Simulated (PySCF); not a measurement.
# C2H4BP: core binding energies at several levels of theory, part 2 of 3

PySCF 2.14.0. Atoms count from 0. The steps go on from the part before.

### Step 6. X-ray photoelectron lines: PBE, X2C

Job settings and geometry (Å):

```
{"job": {"kind": "xps", "xc": "PBE"}, "charge": 0, "multiplicity": 1}
C      2.269522    -0.275227    -0.182204
C      1.136740     0.175372    -0.126205
B     -0.271102     0.716201    -0.042574
P     -1.759788    -0.380149    -0.377737
H      3.269692    -0.668144    -0.232571
H     -0.464768     1.899919     0.099419
H     -1.416454    -1.603817     0.255091
H     -2.709097     0.115983     0.554036
```

Level: delta-SCF UKS PBE, pcX-2 on the ionised atom, pcseg-1 elsewhere, spin-free X2C.

Standard output:

```text
ground state, core basis on atom 0 (C), 111 functions
  cycle   1  E = -445.15723941  |g| = 3.93e-01
  cycle   2  E = -445.07908910  |g| = 6.22e-01
  cycle   3  E = -445.18651448  |g| = 2.57e-01
  cycle   4  E = -445.20312768  |g| = 5.80e-02
  cycle   5  E = -445.20405250  |g| = 2.51e-02
  cycle   6  E = -445.20430262  |g| = 5.65e-03
  cycle   7  E = -445.20431170  |g| = 1.96e-03
  cycle   8  E = -445.20431379  |g| = 3.85e-04
  E(ground) = -445.20424860 Eh
hole in C 1s of atom 0
  cycle   1  E = -433.97687890  |g| = 1.52e+00
  cycle   2  E = -430.87357414  |g| = 2.58e+00
  cycle   3  E = -434.19713624  |g| = 6.74e-01
  cycle   4  E = -434.03269734  |g| = 7.82e-01
  cycle   5  E = -434.48196897  |g| = 3.07e-01
  cycle   6  E = -434.54620591  |g| = 1.25e-01
  cycle   7  E = -434.55795476  |g| = 2.79e-02
  cycle   8  E = -434.55799727  |g| = 2.13e-02
  cycle   9  E = -434.55835564  |g| = 3.56e-03
  cycle  10  E = -434.55836750  |g| = 1.02e-03
  cycle  11  E = -434.55836972  |g| = 5.89e-04
  cycle  12  E = -434.55837010  |g| = 1.87e-04
  E(ion) = -434.55825059 Eh   <S^2> = 0.7898   hole on atom = 1.000   binding energy = 289.692 eV
ground state, core basis on atom 1 (C), 111 functions
  cycle   1  E = -445.20438238  |g| = 7.62e-02
  cycle   2  E = -445.20236860  |g| = 9.09e-02
  cycle   3  E = -445.20236254  |g| = 8.97e-02
  cycle   4  E = -445.20454198  |g| = 9.55e-03
  cycle   5  E = -445.20457055  |g| = 6.64e-04
  cycle   6  E = -445.20457193  |g| = 4.54e-04
  E(ground) = -445.20456767 Eh
hole in C 1s of atom 1
  cycle   1  E = -433.99290822  |g| = 1.52e+00
  cycle   2  E = -431.87184980  |g| = 2.31e+00
  cycle   3  E = -434.29392063  |g| = 5.69e-01
  cycle   4  E = -433.81225796  |g| = 9.12e-01
  cycle   5  E = -434.53928434  |g| = 1.66e-01
  cycle   6  E = -434.54354560  |g| = 1.73e-01
  cycle   7  E = -434.55561199  |g| = 5.66e-02
  cycle   8  E = -434.55889120  |g| = 1.18e-02
  cycle   9  E = -434.55900830  |g| = 3.25e-03
  cycle  10  E = -434.55902407  |g| = 1.18e-03
  cycle  11  E = -434.55902852  |g| = 8.04e-04
  cycle  12  E = -434.55902994  |g| = 2.29e-04
  E(ion) = -434.55900827 Eh   <S^2> = 0.7829   hole on atom = 1.000   binding energy = 289.680 eV
ground state, core basis on atom 2 (B), 111 functions
  cycle   1  E = -445.19464443  |g| = 5.68e-02
  cycle   2  E = -445.19449869  |g| = 2.61e-02
  cycle   3  E = -445.19425490  |g| = 3.91e-02
  cycle   4  E = -445.19463500  |g| = 1.58e-02
  cycle   5  E = -445.19470934  |g| = 1.62e-03
  cycle   6  E = -445.19471049  |g| = 2.66e-04
  E(ground) = -445.19446236 Eh
hole in B 1s of atom 2
  cycle   1  E = -437.58319130  |g| = 1.18e+00
  cycle   2  E = -435.71539982  |g| = 2.06e+00
  cycle   3  E = -437.73414611  |g| = 6.72e-01
  cycle   4  E = -437.87463498  |g| = 5.12e-01
  cycle   5  E = -437.92932481  |g| = 3.50e-01
  cycle   6  E = -438.00566981  |g| = 1.46e-01
  cycle   7  E = -438.02171032  |g| = 6.08e-02
  cycle   8  E = -438.02472093  |g| = 1.39e-02
  cycle   9  E = -438.02490001  |g| = 4.09e-03
  cycle  10  E = -438.02492715  |g| = 1.44e-03
  cycle  11  E = -438.02493561  |g| = 1.06e-03
  cycle  12  E = -438.02493742  |g| = 2.07e-04
  E(ion) = -438.02471044 Eh   <S^2> = 0.8297   hole on atom = 1.000   binding energy = 195.099 eV
ground state, core basis on atom 3 (P), 122 functions
  cycle   1  E = -445.29630631  |g| = 3.09e-01
  cycle   2  E = -445.29637482  |g| = 3.91e-02
  cycle   3  E = -445.29625477  |g| = 3.32e-02
  cycle   4  E = -445.29637571  |g| = 1.91e-02
  cycle   5  E = -445.29648893  |g| = 6.39e-03
  cycle   6  E = -445.29649977  |g| = 1.20e-03
  cycle   7  E = -445.29650149  |g| = 1.73e-04
  E(ground) = -445.29623441 Eh
hole in P 1s of atom 3
  cycle   1  E = -365.26900850  |g| = 4.79e+00
  cycle   2  E = -362.23529760  |g| = 3.03e+00
  cycle   3  E = -349.61382405  |g| = 3.48e+00
  cycle   4  E = -366.29190299  |g| = 4.51e-01
  cycle   5  E = -365.81754979  |g| = 1.01e+00
  cycle   6  E = -366.40069531  |g| = 1.98e-01
  cycle   7  E = -366.41978292  |g| = 5.51e-02
  cycle   8  E = -366.42175579  |g| = 1.12e-02
  cycle   9  E = -366.42180364  |g| = 6.22e-03
  cycle  10  E = -366.42182731  |g| = 9.03e-04
  cycle  11  E = -366.42182842  |g| = 1.74e-04
  E(ion) = -366.42163164 Eh   <S^2> = 0.7513   hole on atom = 1.000   binding energy = 2146.287 eV
hole in P 2p of atom 3
  cycle   1  E = -439.91563931  |g| = 1.38e+00
  cycle   2  E = -437.07601922  |g| = 2.10e+00
  cycle   3  E = -437.35774313  |g| = 1.88e+00
  cycle   4  E = -440.23282896  |g| = 3.21e-01
  cycle   5  E = -440.28951890  |g| = 1.41e-01
  cycle   6  E = -440.29872296  |g| = 7.03e-02
  cycle   7  E = -440.30148197  |g| = 2.52e-02
  cycle   8  E = -440.30166851  |g| = 2.12e-02
  cycle   9  E = -440.30189829  |g| = 3.21e-03
  cycle  10  E = -440.30190542  |g| = 5.24e-04
  cycle  11  E = -440.30190598  |g| = 1.34e-04
  E(ion) = -440.30168862 Eh   <S^2> = 0.7517   hole on atom = 1.002   binding energy = 135.909 eV
  2p3/2 = 135.675 eV   2p1/2 = 136.566 eV
```

Run time: 19 s. Hardware: 1 thread of Arm Neoverse N1, shared host; peak memory 0.43 GiB.

The holes in one table. −ε is the ground-state orbital energy:

```tsv
hole	stands for	environment	ΔSCF (eV; 2p as the shell's mean)	−ε (eV)	⟨S²⟩
C1s on C0	C0	terminal alkyne carbon	289.69	269.6	0.790
C1s on C1	C1	alkyne carbon	289.68	269.2	0.783
B1s on B2	B2	boron bonded to C, P, H	195.10	177.8	0.830
P1s on P3	P3	phosphorus bonded to B, 2 H	2146.29	2081.5	0.751
P2p on P3	P3	phosphorus bonded to B, 2 H	135.97	123.0	0.752
```

With the spin-orbit splitting: P3 2p3/2 135.67, 2p1/2 136.57 eV. The table gives each 2p level as the mean over the whole 2p shell (two parts 2p3/2, one part 2p1/2), which differs a little from the single hole in the log.

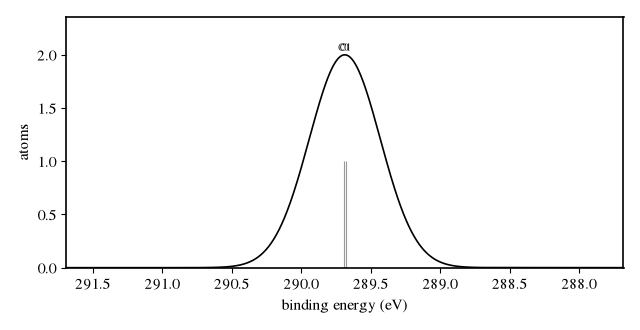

The C1s photoelectron lines, weighted by the number of atoms. Lines are broadened to a width of 0.60 eV (Gaussian).

### Step 7. Core-electron binding energies: HF, X2C

The job, as its differences from that of step 6:

```diff
@@ -1,2 +1,2 @@
-{"job": {"kind": "xps", "xc": "PBE"}, "charge": 0, "multiplicity": 1}
+{"job": {"kind": "xps", "xc": "HF"}, "charge": 0, "multiplicity": 1}
 C      2.269522    -0.275227    -0.182204
```

Method: delta-SCF UKS HF, pcX-2 on the ionised atom, pcseg-1 elsewhere, spin-free X2C.

Standard output:

```text
ground state, core basis on atom 0 (C), 111 functions
  cycle   1  E = -444.11275545  |g| = 3.36e-01
  cycle   2  E = -444.16223400  |g| = 9.99e-02
  cycle   3  E = -444.16679201  |g| = 4.21e-02
  cycle   4  E = -444.16744763  |g| = 1.54e-02
  cycle   5  E = -444.16754519  |g| = 4.74e-03
  cycle   6  E = -444.16756950  |g| = 2.10e-03
  cycle   7  E = -444.16757640  |g| = 8.93e-04
  cycle   8  E = -444.16757787  |g| = 4.32e-04
  E(ground) = -444.16757787 Eh
hole in C 1s of atom 0
  cycle   1  E = -432.90516528  |g| = 1.48e+00
  cycle   2  E = -433.12943020  |g| = 9.88e-01
  cycle   3  E = -433.46022763  |g| = 2.03e-01
  cycle   4  E = -433.47886397  |g| = 5.68e-02
  cycle   5  E = -433.48145024  |g| = 2.83e-02
  cycle   6  E = -433.48387221  |g| = 2.57e-02
  cycle   7  E = -433.48723440  |g| = 2.34e-02
  cycle   8  E = -433.49399445  |g| = 1.52e-02
  cycle   9  E = -433.49447205  |g| = 4.10e-03
  cycle  10  E = -433.49453754  |g| = 2.23e-03
  cycle  11  E = -433.49453202  |g| = 2.56e-03
  cycle  12  E = -433.49456843  |g| = 1.19e-03
  cycle  13  E = -433.49458353  |g| = 8.56e-04
  cycle  14  E = -433.49459459  |g| = 5.28e-04
  cycle  15  E = -433.49459717  |g| = 5.88e-04
  cycle  16  E = -433.49459855  |g| = 2.85e-04
  E(ion) = -433.49459855 Eh   <S^2> = 1.2548   hole on atom = 1.000   binding energy = 290.427 eV
ground state, core basis on atom 1 (C), 111 functions
  cycle   1  E = -444.16823970  |g| = 2.60e-02
  cycle   2  E = -444.16829718  |g| = 7.85e-03
  cycle   3  E = -444.16830783  |g| = 5.34e-03
  cycle   4  E = -444.16831463  |g| = 3.93e-04
  E(ground) = -444.16831463 Eh
hole in C 1s of atom 1
  cycle   1  E = -432.93175843  |g| = 1.49e+00
  cycle   2  E = -433.15621027  |g| = 9.62e-01
  cycle   3  E = -433.46782936  |g| = 2.25e-01
  cycle   4  E = -433.48948555  |g| = 5.16e-02
  cycle   5  E = -433.49172871  |g| = 2.68e-02
  cycle   6  E = -433.49389427  |g| = 2.49e-02
  cycle   7  E = -433.49753889  |g| = 2.29e-02
  cycle   8  E = -433.50484340  |g| = 1.65e-02
  cycle   9  E = -433.50477498  |g| = 6.83e-03
  cycle  10  E = -433.50501666  |g| = 3.45e-03
  cycle  11  E = -433.50502053  |g| = 2.82e-03
  cycle  12  E = -433.50505753  |g| = 2.03e-03
  cycle  13  E = -433.50507839  |g| = 7.18e-04
  cycle  14  E = -433.50508263  |g| = 5.88e-04
  cycle  15  E = -433.50508483  |g| = 2.07e-04
  E(ion) = -433.50508483 Eh   <S^2> = 1.2665   hole on atom = 1.000   binding energy = 290.161 eV
ground state, core basis on atom 2 (B), 111 functions
  cycle   1  E = -444.15692042  |g| = 2.40e-02
  cycle   2  E = -444.15700200  |g| = 4.55e-03
  cycle   3  E = -444.15700817  |g| = 2.48e-03
  cycle   4  E = -444.15700969  |g| = 6.13e-04
  cycle   5  E = -444.15700984  |g| = 2.78e-04
  E(ground) = -444.15700984 Eh
hole in B 1s of atom 2
  cycle   1  E = -436.51782563  |g| = 1.15e+00
  cycle   2  E = -436.67179342  |g| = 7.19e-01
  cycle   3  E = -436.91430240  |g| = 2.02e-01
  cycle   4  E = -436.93613355  |g| = 4.96e-02
  cycle   5  E = -436.93791537  |g| = 1.94e-02
  cycle   6  E = -436.93875656  |g| = 1.26e-02
  cycle   7  E = -436.93948992  |g| = 9.58e-03
  cycle   8  E = -436.94009321  |g| = 8.91e-03
  cycle   9  E = -436.94053659  |g| = 8.74e-03
  cycle  10  E = -436.94117579  |g| = 8.85e-03
[... 30 cycles left out ...]
  cycle  41  E = -436.94007459  |g| = 4.98e-03
  cycle  42  E = -436.94011302  |g| = 5.55e-03
  cycle  43  E = -436.94024843  |g| = 4.28e-03
  cycle  44  E = -436.94027336  |g| = 4.44e-03
  cycle  45  E = -436.94084680  |g| = 8.31e-03
  cycle  46  E = -436.94044641  |g| = 7.42e-03
  cycle  47  E = -436.94026062  |g| = 7.56e-03
  cycle  48  E = -436.94037699  |g| = 7.60e-03
  cycle  49  E = -436.94029838  |g| = 7.47e-03
  cycle  50  E = -436.94046138  |g| = 8.61e-03
hole again with damping 0.5
  cycle   1  E = -436.51782563  |g| = 1.15e+00
  cycle   2  E = -436.67179342  |g| = 7.19e-01
  cycle   3  E = -436.93383893  |g| = 7.40e-02
  cycle   4  E = -436.93615455  |g| = 4.03e-02
  cycle   5  E = -436.93708373  |g| = 2.79e-02
  cycle   6  E = -436.93816705  |g| = 1.68e-02
  cycle   7  E = -436.93887141  |g| = 1.23e-02
  cycle   8  E = -436.93953187  |g| = 9.63e-03
  cycle   9  E = -436.93997501  |g| = 8.95e-03
  cycle  10  E = -436.94054599  |g| = 8.74e-03
[... 60 cycles left out ...]
  cycle  71  E = -436.94027598  |g| = 5.98e-03
  cycle  72  E = -436.94029305  |g| = 3.03e-03
  cycle  73  E = -436.94044661  |g| = 3.56e-03
  cycle  74  E = -436.93990229  |g| = 5.33e-03
  cycle  75  E = -436.94028859  |g| = 5.64e-03
  cycle  76  E = -436.94040436  |g| = 5.76e-03
  cycle  77  E = -436.94063729  |g| = 6.88e-03
  cycle  78  E = -436.94055291  |g| = 7.62e-03
  cycle  79  E = -436.94060104  |g| = 7.76e-03
  cycle  80  E = -436.94068075  |g| = 9.08e-03
hole again, all orbitals by overlap
  cycle   1  E = -436.51782563  |g| = 1.15e+00
  cycle   2  E = -436.67179342  |g| = 7.19e-01
  cycle   3  E = -436.93383893  |g| = 7.40e-02
  cycle   4  E = -436.93615455  |g| = 4.03e-02
  cycle   5  E = -436.93708373  |g| = 2.79e-02
  cycle   6  E = -436.93816705  |g| = 1.68e-02
  cycle   7  E = -436.93887141  |g| = 1.23e-02
  cycle   8  E = -436.93953187  |g| = 9.63e-03
  cycle   9  E = -436.93997501  |g| = 8.95e-03
  cycle  10  E = -436.94054599  |g| = 8.74e-03
[... 60 cycles left out ...]
  cycle  71  E = -436.94027598  |g| = 5.98e-03
  cycle  72  E = -436.94029305  |g| = 3.03e-03
  cycle  73  E = -436.94044661  |g| = 3.56e-03
  cycle  74  E = -436.93990229  |g| = 5.33e-03
  cycle  75  E = -436.94028859  |g| = 5.64e-03
  cycle  76  E = -436.94040436  |g| = 5.76e-03
  cycle  77  E = -436.94063729  |g| = 6.88e-03
  cycle  78  E = -436.94055291  |g| = 7.62e-03
  cycle  79  E = -436.94060104  |g| = 7.76e-03
  cycle  80  E = -436.94068075  |g| = 9.08e-03
  E(ion) = -436.94068075 Eh   <S^2> = 1.0328   hole on atom = 1.000   binding energy = 196.366 eV
ground state, core basis on atom 3 (P), 122 functions
  cycle   1  E = -444.25955076  |g| = 8.36e-02
  cycle   2  E = -444.25971422  |g| = 7.02e-03
  cycle   3  E = -444.25972299  |g| = 1.95e-03
  cycle   4  E = -444.25972428  |g| = 8.23e-04
  cycle   5  E = -444.25972464  |g| = 4.31e-04
  E(ground) = -444.25972464 Eh
hole in P 1s of atom 3
  cycle   1  E = -364.10459255  |g| = 4.68e+00
  cycle   2  E = -365.10084693  |g| = 1.07e+00
  cycle   3  E = -365.21596011  |g| = 9.93e-02
  cycle   4  E = -365.21852400  |g| = 2.55e-02
  cycle   5  E = -365.21882057  |g| = 9.23e-03
  cycle   6  E = -365.21888243  |g| = 3.43e-03
  cycle   7  E = -365.21890188  |g| = 1.79e-03
  cycle   8  E = -365.21891139  |g| = 8.75e-04
  cycle   9  E = -365.21891402  |g| = 3.79e-04
  E(ion) = -365.21891402 Eh   <S^2> = 0.7545   hole on atom = 1.000   binding energy = 2150.810 eV
hole in P 2p of atom 3
  cycle   1  E = -438.88639813  |g| = 1.34e+00
  cycle   2  E = -439.21641529  |g| = 4.59e-01
  cycle   3  E = -439.25628773  |g| = 3.31e-02
  cycle   4  E = -439.25689255  |g| = 2.25e-02
  cycle   5  E = -439.25719794  |g| = 7.98e-03
  cycle   6  E = -439.25730815  |g| = 4.63e-03
  cycle   7  E = -439.25736671  |g| = 2.18e-03
  cycle   8  E = -439.25738178  |g| = 7.90e-04
  cycle   9  E = -439.25738346  |g| = 3.00e-04
  E(ion) = -439.25738346 Eh   <S^2> = 0.7635   hole on atom = 1.002   binding energy = 136.121 eV
  2p3/2 = 135.831 eV   2p1/2 = 136.682 eV
```

Run time: 49 s. Hardware: 1 thread of Arm Neoverse N1, shared host; peak memory 0.43 GiB.

Diagnosis: The run did not converge. Numbers from the part that failed are no properties of the molecule.

### Step 8. Core-electron binding energies: SCAN, X2C

The job, as its differences from that of step 7:

```diff
@@ -1,2 +1,2 @@
-{"job": {"kind": "xps", "xc": "HF"}, "charge": 0, "multiplicity": 1}
+{"job": {"kind": "xps", "basis": "pcX-1"}, "charge": 0, "multiplicity": 1}
 C      2.269522    -0.275227    -0.182204
```

Method: delta-SCF UKS SCAN, pcX-1 on the ionised atom, pcseg-1 elsewhere, spin-free X2C.

Standard output:

```text
ground state, core basis on atom 0 (C), 90 functions
  cycle   1  E = -445.40086117  |g| = 3.66e-01
  cycle   2  E = -445.35337016  |g| = 5.33e-01
  cycle   3  E = -445.42392259  |g| = 2.49e-01
  cycle   4  E = -445.44092558  |g| = 3.02e-02
  cycle   5  E = -445.44117653  |g| = 1.40e-02
  cycle   6  E = -445.44125380  |g| = 3.45e-03
  cycle   7  E = -445.44125382  |g| = 1.65e-03
  cycle   8  E = -445.44125558  |g| = 3.55e-04
  E(ground) = -445.46605840 Eh
hole in C 1s of atom 0
  cycle   1  E = -434.17802696  |g| = 1.50e+00
  cycle   2  E = -431.75278005  |g| = 2.29e+00
  cycle   3  E = -434.44459015  |g| = 6.32e-01
  cycle   4  E = -434.42823536  |g| = 5.99e-01
  cycle   5  E = -434.69155298  |g| = 3.00e-01
  cycle   6  E = -434.75722744  |g| = 9.00e-02
  cycle   7  E = -434.76213275  |g| = 3.13e-02
  cycle   8  E = -434.76281416  |g| = 1.76e-02
  cycle   9  E = -434.76308181  |g| = 7.54e-03
  cycle  10  E = -434.76323808  |g| = 4.20e-03
  cycle  11  E = -434.76329650  |g| = 1.49e-03
  cycle  12  E = -434.76330030  |g| = 5.98e-04
  cycle  13  E = -434.76330012  |g| = 2.12e-04
  E(ion) = -434.78743988 Eh   <S^2> = 0.8639   hole on atom = 1.000   binding energy = 290.580 eV
ground state, core basis on atom 1 (C), 90 functions
  cycle   1  E = -445.44006288  |g| = 6.15e-02
  cycle   2  E = -445.43297106  |g| = 1.71e-01
  cycle   3  E = -445.44092161  |g| = 1.30e-02
  cycle   4  E = -445.44096897  |g| = 4.95e-03
  cycle   5  E = -445.44097865  |g| = 1.07e-03
  cycle   6  E = -445.44097776  |g| = 3.85e-04
  E(ground) = -445.46603767 Eh
hole in C 1s of atom 1
  cycle   1  E = -434.19588045  |g| = 1.50e+00
  cycle   2  E = -432.59988179  |g| = 2.04e+00
  cycle   3  E = -434.54117813  |g| = 5.42e-01
  cycle   4  E = -434.44221626  |g| = 5.91e-01
  cycle   5  E = -434.73465775  |g| = 2.04e-01
  cycle   6  E = -434.75688897  |g| = 1.21e-01
  cycle   7  E = -434.76350426  |g| = 4.17e-02
  cycle   8  E = -434.76515978  |g| = 1.21e-02
  cycle   9  E = -434.76546058  |g| = 8.07e-03
  cycle  10  E = -434.76576242  |g| = 4.00e-03
  cycle  11  E = -434.76581609  |g| = 2.04e-03
  cycle  12  E = -434.76582249  |g| = 9.82e-04
  cycle  13  E = -434.76582553  |g| = 3.41e-04
  E(ion) = -434.78945530 Eh   <S^2> = 0.8679   hole on atom = 1.000   binding energy = 290.525 eV
ground state, core basis on atom 2 (B), 90 functions
  cycle   1  E = -445.43693433  |g| = 4.15e-02
  cycle   2  E = -445.43422097  |g| = 1.04e-01
  cycle   3  E = -445.43726146  |g| = 1.40e-02
  cycle   4  E = -445.43730932  |g| = 6.49e-03
  cycle   5  E = -445.43732523  |g| = 1.12e-03
  cycle   6  E = -445.43732674  |g| = 3.09e-04
  E(ground) = -445.46265105 Eh
hole in B 1s of atom 2
  cycle   1  E = -437.80623164  |g| = 1.17e+00
  cycle   2  E = -436.31822079  |g| = 1.85e+00
  cycle   3  E = -437.98407185  |g| = 6.07e-01
  cycle   4  E = -438.14407058  |g| = 3.91e-01
  cycle   5  E = -438.19969313  |g| = 2.17e-01
  cycle   6  E = -438.22622114  |g| = 1.03e-01
  cycle   7  E = -438.23452861  |g| = 4.21e-02
  cycle   8  E = -438.23627937  |g| = 1.22e-02
  cycle   9  E = -438.23649543  |g| = 6.95e-03
  cycle  10  E = -438.23660693  |g| = 3.93e-03
  cycle  11  E = -438.23666327  |g| = 3.26e-03
  cycle  12  E = -438.23668569  |g| = 1.07e-03
  cycle  13  E = -438.23669138  |g| = 7.97e-04
  cycle  14  E = -438.23669386  |g| = 5.32e-04
  cycle  15  E = -438.23669634  |g| = 2.29e-04
  E(ion) = -438.26394800 Eh   <S^2> = 0.9172   hole on atom = 1.000   binding energy = 195.887 eV
ground state, core basis on atom 3 (P), 102 functions
  cycle   1  E = -445.55468000  |g| = 2.13e-01
  cycle   2  E = -445.55448697  |g| = 3.74e-02
  cycle   3  E = -445.55381360  |g| = 5.74e-02
  cycle   4  E = -445.55501668  |g| = 4.67e-03
  cycle   5  E = -445.55501898  |g| = 3.36e-03
  cycle   6  E = -445.55502265  |g| = 1.81e-03
  cycle   7  E = -445.55502412  |g| = 1.69e-04
  E(ground) = -445.54837945 Eh
hole in P 1s of atom 3
  cycle   1  E = -365.39503984  |g| = 4.71e+00
  cycle   2  E = -364.54988719  |g| = 2.41e+00
  cycle   3  E = -359.55890258  |g| = 2.63e+00
  cycle   4  E = -366.51698872  |g| = 2.28e-01
  cycle   5  E = -366.51017756  |g| = 2.33e-01
  cycle   6  E = -366.53243445  |g| = 1.31e-01
  cycle   7  E = -366.54134193  |g| = 3.96e-02
  cycle   8  E = -366.54223004  |g| = 4.90e-03
  cycle   9  E = -366.54224560  |g| = 2.56e-03
  cycle  10  E = -366.54225202  |g| = 9.50e-04
  cycle  11  E = -366.54225259  |g| = 5.07e-04
  cycle  12  E = -366.54225400  |g| = 2.34e-04
  E(ion) = -366.53716512 Eh   <S^2> = 0.7519   hole on atom = 1.000   binding energy = 2150.005 eV
hole in P 2p of atom 3
  cycle   1  E = -440.12841157  |g| = 1.38e+00
  cycle   2  E = -439.91304875  |g| = 1.22e+00
  cycle   3  E = -440.30737922  |g| = 5.75e-01
  cycle   4  E = -440.46293743  |g| = 3.11e-01
  cycle   5  E = -440.51039603  |g| = 1.05e-01
  cycle   6  E = -440.51673795  |g| = 2.38e-02
  cycle   7  E = -440.51702392  |g| = 9.49e-03
  cycle   8  E = -440.51708348  |g| = 2.45e-03
  cycle   9  E = -440.51708655  |g| = 7.34e-04
  cycle  10  E = -440.51708803  |g| = 3.70e-04
  E(ion) = -440.52176337 Eh   <S^2> = 0.7536   hole on atom = 1.002   binding energy = 136.781 eV
  2p3/2 = 136.552 eV   2p1/2 = 137.439 eV
```

Run time: 23 s. Hardware: 1 thread of Arm Neoverse N1, shared host; peak memory 0.43 GiB.

The holes in one table. −ε is the ground-state orbital energy:

```tsv
hole	stands for	environment	ΔSCF (eV; 2p as the shell's mean)	−ε (eV)	⟨S²⟩
C1s on C0	C0	terminal alkyne carbon	290.58 (doubtful)	274.1	0.864
C1s on C1	C1	alkyne carbon	290.52 (doubtful)	273.6	0.868
B1s on B2	B2	boron bonded to C, P, H	195.89 (doubtful)	180.7	0.917
P1s on P3	P3	phosphorus bonded to B, 2 H	2150.00	2092.8	0.752
P2p on P3	P3	phosphorus bonded to B, 2 H	136.85	125.8	0.754
```

Doubtful: the ion did not converge, its hole moved, or its ⟨S²⟩ is well above 0.75.

With the spin-orbit splitting: P3 2p3/2 136.55, 2p1/2 137.44 eV. The table gives each 2p level as the mean over the whole 2p shell (two parts 2p3/2, one part 2p1/2), which differs a little from the single hole in the log.

(Continued in part 3 of 3.)
